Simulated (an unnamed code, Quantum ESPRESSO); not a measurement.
# Tc (P6_3/mmc): electron–phonon coupling with Quantum ESPRESSO

Aim: mode couplings and λ of Tc (P6_3/mmc) by double-delta sums in Quantum ESPRESSO. The first relaxation steps of the session are not shown, so no cell shown is the starting entry, unless a step says so.

Program: the unnamed code and Quantum ESPRESSO 7.5. Level of theory: DFT PBE, scalar-relativistic, plane waves, PAW, in the first sound run; inputs show where later runs differ. Results are calculated unless marked as measured.

### Step 1. The cell after earlier relaxation steps

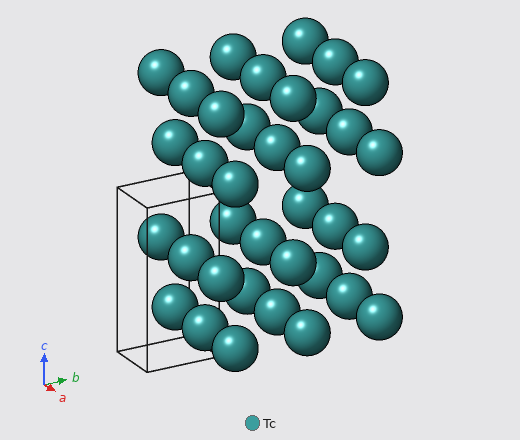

The cell as given, slightly off an axis (technetium teal). 3×3×2 cells are drawn.

### Step 2. Tight relaxation

Residual forces and stress shift phonon frequencies, so the cell is relaxed again, with tight thresholds and the mesh and smearing of this input. Earlier relaxation steps are not shown.

input.yaml reads:

```yaml
crystal:
  lattice:
    - [2.7513499427, 0.0, 0.0]
    - [-1.3756749714, 2.3827389451, 0.0]
    - [0.0, 0.0, 4.4033544208]
  atoms:
    - { symbol: Tc, position: [0.3333333333, 0.6666666667, 0.25] }
    - { symbol: Tc, position: [0.6666666667, 0.3333333333, 0.75] }
kpoints:
  mp_grid: { grid: [12, 12, 8] }
hamiltonian:
  xc: pbe
scf:
  occupations: { method: methfessel_paxton, width: 0.2 }
output:
  forces: true
  stress: true
  eigenvalues: true
relax:
  adjacent_minimum: "off"
  f_tol: 0.001
  max_steps: 60
  cell: { stress_tol: 0.01 }
```

The run is started by

```bash
dft run input.yaml --threads 4 --pin off --max-ram 8192MiB --backend cpu --events-out ev --progress --plain --runs-dir out
```

Numbers of over 12 decimals in the logs are rounded to 6 here.

The log of the run:

```text
[the first part of the log is left out]
  E_hartree    = 644.922200
  E_xc         = -479.034540
  E_vxc        = -589.984615  (∫ρ·V_xc dr)
  E_paw        = -6556.516713  (= ΣΔE_a)
  E_vpaw       = -240.629810  (= ΣTr[D̂ρ^β])
  E_aug_tail   = -0.000060  (compensation charges beyond the density's cutoff)
  E_ewald      = -3843.192313
  E_smearing   = -0.000187  (= −TS)
  E_closure    = 0.000000  (closes the sum)
  Σ components = -10796.085559   (vs F -10796.085559, Δ=0.00e0)
--- Forces (eV/Å), atoms counted from 1 ---
  atom   1  Tc    -0.00000000    -0.00000000     0.00000000
  atom   2  Tc     0.00000000     0.00000000     0.00000000
  max |Σ_I F_I| component: 9.25e-18 eV/Å
--- Stress (GPa, compression-positive) ---
       -0.000369      -0.000000       0.000000
       -0.000000      -0.000369       0.000000
        0.000000       0.000000       0.001103
  P = ⅓ Tr σ = 0.0001 GPa (0.001 kbar)
--- Band table (eV; the first three rows and the last of 95) ---
  k-point 0: bands = ["-44.6475", "-44.4129", "-17.2523", "-16.1771", "-16.1771", "-15.9932", "-15.9932", "-15.9480", "14.8705", "16.7682", "20.6079", "20.6079", "20.6994", "21.3215", "21.3215", "22.0028", "22.0028", "23.8155", "24.6466"]
  k-point 1: bands = ["-44.6387", "-44.4220", "-17.2052", "-16.1701", "-16.1701", "-16.0005", "-16.0002", "-16.0002", "15.0416", "16.8202", "20.5207", "20.5207", "20.6083", "21.2192", "21.2192", "22.2328", "22.2328", "23.3121", "24.6579"]
  k-point 2: bands = ["-44.6137", "-44.4478", "-17.0702", "-16.1504", "-16.1504", "-16.1488", "-16.0203", "-16.0203", "15.5222", "16.9429", "20.3825", "20.3956", "20.3956", "20.9711", "20.9711", "22.1753", "22.7645", "22.7645", "24.6204"]
  k-point 94: bands = ["-44.3805", "-44.3805", "-16.9896", "-16.9896", "-16.7120", "-16.7120", "-16.1800", "-16.1800", "18.3493", "18.3493", "18.8997", "18.8997", "20.3812", "20.3812", "22.0497", "22.0497", "24.7138", "24.7138", "31.3940"]
--- Relaxed structure (3 steps of the walk, 2 accepted, 1 SCFs on fresh bases) ---
  F+E_penalty+E_count = -10796.08555894 eV   max|allowed force component| = 3.701e-17 eV/Å   (the final SCF, on the basis selected at the relaxed cell)
  cell:  # Å, volume = 28.8629 Å³
    - [2.751168, 2.8865657391503718e-11, 0]
    - [-1.375584, 2.382582, 0]
    - [0, 0, 4.403266]
  atoms:
    - { symbol: Tc, position: [0.333333, 0.666667, 0.25] }
    - { symbol: Tc, position: [0.666667, 0.333333, 0.750000] }
```

It took 3.9 s on 4 threads of Arm Neoverse V1, shared host; peak memory 0.36 GiB.

Little changed from the start: no atom moved by 0.005 Å and no cell edge by 0.1 %.

This step gave:

* pressure: 1.22e-4 GPa
* volume per atom: 14.43 Å³
* metallic on mesh: yes
* gap on the k-mesh: 0 eV

The largest force is now zero by symmetry and the largest stress component 0.0011 GPa.

### Step 3. Ground state with pw.x

ph.x needs a tightly converged ground state on the same k mesh; the cell is that of the step before.

This step: DFT PBE, scalar-relativistic, plane waves, GBRV ultrasoft pseudopotentials (Quantum ESPRESSO 7.5).

pw.in reads:

```
&control
   calculation = 'scf'
   prefix = 'x'
   outdir = './tmp'
   pseudo_dir = './pseudo'
   tprnfor = .true.
   tstress = .true.
/
&system
   ibrav = 4
   celldm(1) = 5.19895458
   celldm(3) = 1.60050761
   nat = 2
   ntyp = 1
   ecutwfc = 45.0
   ecutrho = 360.0
   occupations = 'smearing'
   smearing = 'fd'
   degauss = 0.00734986
   nbnd = 25
/
&electrons
   conv_thr = 1.0d-11
   mixing_beta = 0.5
/
ATOMIC_SPECIES
 Tc     97.9072  Tc.upf
ATOMIC_POSITIONS crystal
 Tc     0.333333333   0.666666667   0.250000000
 Tc     0.666666667   0.333333333   0.750000000
K_POINTS automatic
 12 12 6 0 0 0
```

The run is started by

```bash
OMP_NUM_THREADS=1 mpirun -n 4 pw.x -nk 4 -in pw.in > pw.x.log
```

The log of the run:

```text
Program PWSCF v.7.5

     This program is part of the open-source Quantum ESPRESSO suite
     for quantum simulation of materials; please cite
         "P. Giannozzi et al., J. Phys.:Condens. Matter 21 395502 (2009);
         "P. Giannozzi et al., J. Phys.:Condens. Matter 29 465901 (2017);
         "P. Giannozzi et al., J. Chem. Phys. 152 154105 (2020);
     in publications or presentations arising from this work. More details at

     G-vector sticks info
     --------------------
     sticks:   dense  smooth     PW     G-vecs:    dense   smooth      PW
     Sum         673     337    109                22491     7943    1449

     Using Slab Decomposition

     bravais-lattice index     =            4
     lattice parameter (alat)  =       5.1990  a.u.
     unit-cell volume          =     194.7764 (a.u.)^3
     number of atoms/cell      =            2
     number of atomic types    =            1
     number of electrons       =        30.00
     number of Kohn-Sham states=           25
     kinetic-energy cutoff     =      45.0000  Ry
     charge density cutoff     =     360.0000  Ry
     scf convergence threshold =      1.0E-11
     mixing beta               =       0.5000
     number of iterations used =            8  plain     mixing
     Exchange-correlation= SLA  PW   PBE  PBE
                           (   1   4   3   4   0   0   0)

     celldm(1)=   5.198955  celldm(2)=   0.000000  celldm(3)=   1.600508
     celldm(4)=   0.000000  celldm(5)=   0.000000  celldm(6)=   0.000000

     crystal axes: (cart. coord. in units of alat)
               a(1) = (   1.000000   0.000000   0.000000 )
               a(2) = (  -0.500000   0.866025   0.000000 )
               a(3) = (   0.000000   0.000000   1.600508 )

     reciprocal axes: (cart. coord. in units 2 pi/alat)
               b(1) = (  1.000000  0.577350 -0.000000 )
               b(2) = (  0.000000  1.154701  0.000000 )
               b(3) = (  0.000000 -0.000000  0.624802 )

     PseudoPot. # 1 for Tc read from file:
     ./pseudo/Tc.upf
     Pseudo is Ultrasoft + core correction, Zval = 15.0
     Using radial grid of  965 points,  6 beta functions with:
                l(1) =   0
                l(2) =   0
                l(3) =   1
                l(4) =   1
                l(5) =   2
                l(6) =   2
     Q(r) pseudized with  8 coefficients,  rinner =    1.300   1.300   1.300
                                                       1.300   1.300

     atomic species   valence    mass     pseudopotential
     Tc               15.00    97.90720     Tc( 1.00)

     24 Sym. Ops., with inversion, found (12 have fractional translation)

   Cartesian axes

     site n.     atom                  positions (alat units)
         1        Tc     tau(   1) = (  -0.0000000   0.5773503   0.4001269  )
         2        Tc     tau(   2) = (   0.5000000   0.2886751   1.2003807  )

     number of k points=    76  Fermi-Dirac smearing, width (Ry)=  0.0073
                       cart. coord. in units 2pi/alat
        k(    1) = (   0.0000000   0.0000000   0.0000000), wk =   0.0023148
        k(    2) = (   0.0000000   0.0000000   0.1041336), wk =   0.0046296
        k(    3) = (   0.0000000   0.0000000   0.2082673), wk =   0.0046296
        k(    4) = (   0.0000000   0.0000000  -0.3124009), wk =   0.0023148
        k(    5) = (   0.0000000   0.0962250   0.0000000), wk =   0.0138889
        k(    6) = (   0.0000000   0.0962250   0.1041336), wk =   0.0277778
        k(    7) = (   0.0000000   0.0962250   0.2082673), wk =   0.0277778
        k(    8) = (   0.0000000   0.0962250  -0.3124009), wk =   0.0138889
        k(    9) = (   0.0000000   0.1924501   0.0000000), wk =   0.0138889
        k(   10) = (   0.0000000   0.1924501   0.1041336), wk =   0.0277778
        k(   11) = (   0.0000000   0.1924501   0.2082673), wk =   0.0277778
        k(   12) = (   0.0000000   0.1924501  -0.3124009), wk =   0.0138889
        k(   13) = (   0.0000000   0.2886751   0.0000000), wk =   0.0138889
        k(   14) = (   0.0000000   0.2886751   0.1041336), wk =   0.0277778
        k(   15) = (   0.0000000   0.2886751   0.2082673), wk =   0.0277778
        k(   16) = (   0.0000000   0.2886751  -0.3124009), wk =   0.0138889
[...]
k(   69) = (   0.2500000   0.5292377   0.0000000), wk =   0.0277778
        k(   70) = (   0.2500000   0.5292377   0.1041336), wk =   0.0555556
        k(   71) = (   0.2500000   0.5292377   0.2082673), wk =   0.0555556
        k(   72) = (   0.2500000   0.5292377  -0.3124009), wk =   0.0277778
        k(   73) = (   0.3333333   0.5773503   0.0000000), wk =   0.0046296
        k(   74) = (   0.3333333   0.5773503   0.1041336), wk =   0.0092593
        k(   75) = (   0.3333333   0.5773503   0.2082673), wk =   0.0092593
        k(   76) = (   0.3333333   0.5773503  -0.3124009), wk =   0.0046296

     Dense  grid:    22491 G-vectors     FFT dimensions: (  32,  32,  54)

     Smooth grid:     7943 G-vectors     FFT dimensions: (  24,  24,  36)

     Check: negative core charge=   -0.000053

     Initial potential from superposition of free atoms

     starting charge      27.9999, renormalised to      30.0000

     negative rho (up, down):  2.687E-01 0.000E+00
     Starting wfcs are   26 randomized atomic wfcs

     Self-consistent Calculation

     iteration #  1     ecut=    45.00 Ry     beta= 0.50
     Davidson diagonalization with overlap
     ethr =  1.00E-02,  avg # of iterations =  5.5

     negative rho (up, down):  2.649E-01 0.000E+00

     total energy              =    -348.14989909 Ry
     estimated scf accuracy    <       2.07556547 Ry

     iteration #  2     ecut=    45.00 Ry     beta= 0.50
     Davidson diagonalization with overlap
     ethr =  6.92E-03,  avg # of iterations =  2.0

     negative rho (up, down):  2.658E-01 0.000E+00

     total energy              =    -348.55615759 Ry
     estimated scf accuracy    <       0.00241518 Ry

     iteration #  3     ecut=    45.00 Ry     beta= 0.50
     Davidson diagonalization with overlap
     ethr =  8.05E-06,  avg # of iterations =  5.9

     negative rho (up, down):  2.647E-01 0.000E+00

     total energy              =    -348.55782113 Ry
     estimated scf accuracy    <       0.00090376 Ry

     iteration #  4     ecut=    45.00 Ry     beta= 0.50
     Davidson diagonalization with overlap
     ethr =  3.01E-06,  avg # of iterations =  2.0

     negative rho (up, down):  2.644E-01 0.000E+00

     total energy              =    -348.55798379 Ry
     estimated scf accuracy    <       0.00039722 Ry

[...]
Davidson diagonalization with overlap
     ethr =  7.33E-13,  avg # of iterations =  3.8

     negative rho (up, down):  2.643E-01 0.000E+00

     total energy              =    -348.55807336 Ry
     estimated scf accuracy    <          2.6E-11 Ry

     iteration # 10     ecut=    45.00 Ry     beta= 0.50
     Davidson diagonalization with overlap
     ethr =  1.00E-13,  avg # of iterations =  2.0

     negative rho (up, down):  2.643E-01 0.000E+00

     End of self-consistent calculation

          k = 0.0000 0.0000 0.0000 (   989 PWs)   bands (ev):

   -44.3619 -44.1278 -16.9534 -15.8817 -15.8817 -15.6982 -15.6982 -15.6522
    15.1878  17.0905  20.9295  20.9295  21.0217  21.6428  21.6428  22.3247
    22.3247  24.1337  24.9668  24.9668  33.4421  36.6626  38.7949  39.7340
    44.8980

          k = 0.0000 0.0000 0.1041 (  1002 PWs)   bands (ev):

   -44.3465 -44.1438 -16.8706 -15.8695 -15.8695 -15.7443 -15.7106 -15.7106
    15.4882  17.1790  20.7955  20.7955  20.8653  21.4685  21.4685  22.7099
    22.7099  23.2899  24.9776  24.9776  34.5894  36.1441  38.9315  39.9524
    42.8264

          k = 0.0000 0.0000 0.2083 (  1026 PWs)   bands (ev):

   -44.3043 -44.1873 -16.6416 -15.9920 -15.8362 -15.8362 -15.7444 -15.7444
    16.2782  17.3288  20.5502  20.6852  20.6852  21.1034  21.1034  21.6868
    23.5043  23.5043  24.8250  24.8250  35.8694  36.8440  37.8817  41.3341
    42.1161

          k = 0.0000 0.0000-0.3124 (  1014 PWs)   bands (ev):

   -44.2460 -44.2460 -16.3214 -16.3214 -15.7904 -15.7904 -15.7904 -15.7904
    17.1063  17.1063  20.6091  20.6091  20.7947  20.7947  20.7947  20.7947
    24.3033  24.3033  24.3033  24.3033  36.3019  36.3019  40.1663  40.1663
    42.6649

          k = 0.0000 0.0962 0.0000 (  1013 PWs)   bands (ev):

   -44.3497 -44.1226 -16.9259 -15.9431 -15.9018 -15.7615 -15.7068 -15.6640
    15.4443  17.2978  20.4660  21.1498  21.3973  21.5292  21.8475  21.9822
    22.1533  22.9771  25.0744  26.5249  33.4051  37.1618  39.1134  40.1510
    42.6687

          k = 0.0000 0.0962 0.1041 (  1000 PWs)   bands (ev):

   -44.3347 -44.1380 -16.8480 -15.9286 -15.8889 -15.8152 -15.7200 -15.7112
[...]
41.9780

          k = 0.0000 0.0962 0.2083 (  1013 PWs)   bands (ev):

[...]
41.8340

          k = 0.0000 0.0962-0.3124 (  1002 PWs)   bands (ev):

[...]
42.2314

          k = 0.0000 0.1925 0.0000 (  1011 PWs)   bands (ev):

[...]
41.0026

          k = 0.0000 0.1925 0.1041 (  1005 PWs)   bands (ev):

[...]
41.7406

          k = 0.0000 0.1925 0.2083 (   997 PWs)   bands (ev):

[...]
42.0252

          k = 0.0000 0.1925-0.3124 (   996 PWs)   bands (ev):

[...]
41.8866

          k = 0.0000 0.2887 0.0000 (  1004 PWs)   bands (ev):

[...]
41.4288

          k = 0.0000 0.2887 0.1041 (   993 PWs)   bands (ev):

[...]
40.4542

          k = 0.0000 0.2887 0.2083 (   996 PWs)   bands (ev):

[...]
41.2219

          k = 0.0000 0.2887-0.3124 (   996 PWs)   bands (ev):

[...]
42.6160

          k = 0.0000 0.3849 0.0000 (   994 PWs)   bands (ev):

[...]
k = 0.0000 0.3849 0.1041 (   987 PWs)   bands (ev):

[...]
k = 0.0000 0.3849 0.2083 (   989 PWs)   bands (ev):

[...]
k = 0.0000 0.3849-0.3124 (   988 PWs)   bands (ev):

[...]
k = 0.0000 0.4811 0.0000 (   976 PWs)   bands (ev):

[...]
k = 0.0000 0.4811-0.3124 (   984 PWs)   bands (ev):

[...]
k = 0.0000-0.5774 0.0000 (   996 PWs)   bands (ev):

[...]
k = 0.0000-0.5774 0.1041 (   984 PWs)   bands (ev):

[...]
k = 0.0000-0.5774 0.2083 (   982 PWs)   bands (ev):

[...]
k = 0.0000-0.5774-0.3124 (   984 PWs)   bands (ev):

[...]
k = 0.0833 0.1443-0.3124 (  1002 PWs)   bands (ev):

[...]
k = 0.0833 0.2406-0.3124 (   998 PWs)   bands (ev):

[...]
k = 0.0833 0.3368-0.3124 (   996 PWs)   bands (ev):

[...]
k = 0.0833 0.4330-0.3124 (   998 PWs)   bands (ev):

[...]
k = 0.0833 0.5292-0.3124 (   988 PWs)   bands (ev):

[...]
k = 0.1667 0.2887-0.3124 (   992 PWs)   bands (ev):

[...]
k = 0.1667 0.3849-0.3124 (   996 PWs)   bands (ev):

[...]
k = 0.1667 0.4811-0.3124 (   992 PWs)   bands (ev):

[...]
k = 0.1667 0.5774-0.3124 (   988 PWs)   bands (ev):

[...]
k = 0.2500 0.4330 0.1041 (   989 PWs)   bands (ev):

[...]
k = 0.2500 0.4330 0.2083 (   995 PWs)   bands (ev):

[...]
k = 0.2500 0.4330-0.3124 (   998 PWs)   bands (ev):

[...]
k = 0.2500 0.5292 0.0000 (   980 PWs)   bands (ev):

[...]
38.6045

          k = 0.2500 0.5292 0.1041 (   986 PWs)   bands (ev):

[...]
38.7105

          k = 0.2500 0.5292 0.2083 (   991 PWs)   bands (ev):

[...]
39.9148

          k = 0.2500 0.5292-0.3124 (   994 PWs)   bands (ev):

[...]
41.0670

          k = 0.3333 0.5774 0.0000 (   996 PWs)   bands (ev):

[...]
38.4636

          k = 0.3333 0.5774 0.1041 (   981 PWs)   bands (ev):

[...]
17.9738  18.9931  18.9931  19.6044  20.6253  20.6253  22.3472  24.4396
    24.8431  24.8431  30.5935  30.5935  31.1221  36.2459  36.6828  36.6828
    39.1858

          k = 0.3333 0.5774 0.2083 (   996 PWs)   bands (ev):

   -44.0957 -44.0957 -16.6453 -16.6453 -16.5163 -16.3128 -15.9345 -15.9345
    18.5534  18.7756  18.7756  19.5667  20.6742  20.6742  22.2222  23.1842
    24.9851  24.9851  31.2146  31.2146  32.6090  35.1867  35.1867  35.2280
    41.0119

          k = 0.3333 0.5774-0.3124 (   996 PWs)   bands (ev):

   -44.0956 -44.0956 -16.6920 -16.6920 -16.4154 -16.4154 -15.8841 -15.8841
    18.6726  18.6726  19.2211  19.2211  20.7024  20.7024  22.3703  22.3703
    25.0337  25.0337  31.7110  31.7110  34.0396  34.0396  34.4252  34.4252
    42.6552

     the Fermi energy is    22.4603 ev

!    total energy              =    -348.55807336 Ry
     estimated scf accuracy    <          2.5E-12 Ry
     smearing contrib. (-TS)   =      -0.00523166 Ry
     internal energy E=F+TS    =    -348.55284170 Ry

     The total energy is F=E-TS. E is the sum of the following terms:
     one-electron contribution =     -46.42197020 Ry
     hartree contribution      =      44.44853432 Ry
     xc contribution           =     -64.10998052 Ry
     ewald contribution        =    -282.46942530 Ry

     convergence has been achieved in  10 iterations

     negative rho (up, down):  2.643E-01 0.000E+00

     Forces acting on atoms (cartesian axes, Ry/au):

     atom    1 type  1   force =     0.00000000    0.00000000    0.00000000
     atom    2 type  1   force =     0.00000000    0.00000000    0.00000000

     Total force =     0.000000     Total SCF correction =     0.000000

     Computing stress (Cartesian axis) and pressure

     negative rho (up, down):  2.643E-01 0.000E+00
          total   stress  (Ry/bohr**3)                   (kbar)     P=       -1.79
   0.00000123  -0.00000000  -0.00000000            0.18       -0.00       -0.00
   0.00000000   0.00000123  -0.00000000            0.00        0.18       -0.00
   0.00000000  -0.00000000  -0.00003900            0.00       -0.00       -5.74

     Writing all to output data dir ./tmp/x.save/ :
     XML data file, charge density, pseudopotentials, collected wavefunctions

   JOB DONE.
```

This step gave:

* pressure: -0.1793 GPa

With these potentials, mesh and smearing the cell is at -0.18 GPa.

(Part 1 of 4 ends here.)

[Logs are printed without paths, hosts, clocks, repeated set-up lines and the standing remarks that a program may print on its own settings, such as how far it seeks lower states.]

[Hosts, paths, dates, database ids (printed as entryN), source tags and the programs' standing remarks are cut or masked in the printed files.]
